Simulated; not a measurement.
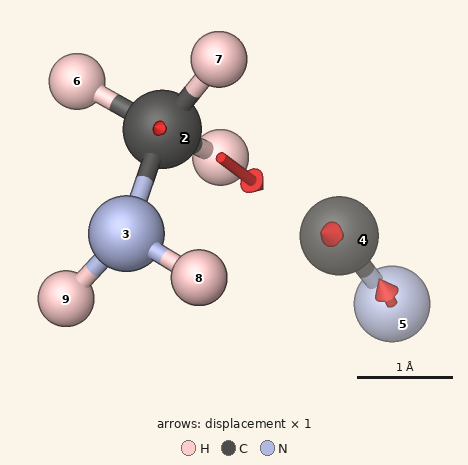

This is a relaxation of C$_{2}$H$_{5}$N$_{2}$ (multiplicity 2). The starting structure is drawn; red arrows show the displacements, at their true length. The two geometries are superimposed by the best rigid fit.

The picture is a ball-and-stick view, seen from a free direction.

The run was meant to prepare an end point of a later path (reaction) calculation, from a guessed geometry; whether the relaxed structure still is that end point isn't judged here.

Level of theory: UKS PBE/def2-SVP.

The input:
```yaml
crystal:
  periodic: [false, false, false]
  atoms:
    - { symbol: H, position_ang: [-0.399274, 0.12636, 0.452916] }
    - { symbol: C, position_ang: [0.543134, -0.409106, 0.659158] }
    - { symbol: "N", position_ang: [1.370637, -0.581355, -0.494738] }
    - { symbol: C, position_ang: [-2.378494, 1.231159, -0.189827] }
    - { symbol: "N", position_ang: [-3.222798, 1.762635, -0.825511] }
    - { symbol: H, position_ang: [0.257286, -1.391286, 1.083847] }
    - { symbol: H, position_ang: [1.073834, 0.176467, 1.434985] }
    - { symbol: H, position_ang: [1.762243, 0.277456, -0.894544] }
    - { symbol: H, position_ang: [0.993432, -1.192431, -1.226287] }
magnetization:
  spin_polarized: true
  initial_magnetization: 1
basis:
  gaussian: { orbitals: def2-SVP }
hamiltonian:
  xc: pbe
relax:
  f_tol: 0.03
  max_steps: 50
```

Launched with:
```bash
dft run input.yaml --threads 2 --pin off --max-ram 3072MiB --backend cpu --events-out ev --progress --plain --runs-dir out
```

Which element moves most?

Hydrogen: up to 0.88 Å, against 0.37 Å for carbon.

Describe the change and its energy.

The energy falls by 24.9 kcal/mol in 18 accepted moves (20 points after the start). The largest force component goes from 1.2 to 0.014 eV/Å. The line search rejected the trial steps at points 6, 11 of the run, counted from 0. H1 moves most after the best rigid fit: 0.88 Å. By element the largest moves are H 0.88 Å, C 0.37 Å, N 0.37 Å. Some distances before and after: H1–C4 2.356 → 1.116 Å, H1–C2 1.103 → 2.124 Å, C2–N3 1.430 → 1.389 Å, C4–N5 1.183 → 1.169 Å. New bonds form, among them: H1–C4 (2.36 → 1.12 Å). Bonds break, among them: H1–C2 (1.10 → 2.12 Å). Among the angles between lasting bonds that change: H6–C2–H7 108.9° → 117.0°, N3–C2–H6 110.6° → 116.0°. Cost: 28 s on 2 threads of AMD EPYC 7B13 (Zen 3), with other jobs on the host, peak memory 0.19 GiB.

Limits of the set-up: the start holds two separate molecules, 2.4 Å apart at their closest, whose relative position is a soft coordinate and is computed without a dispersion correction.
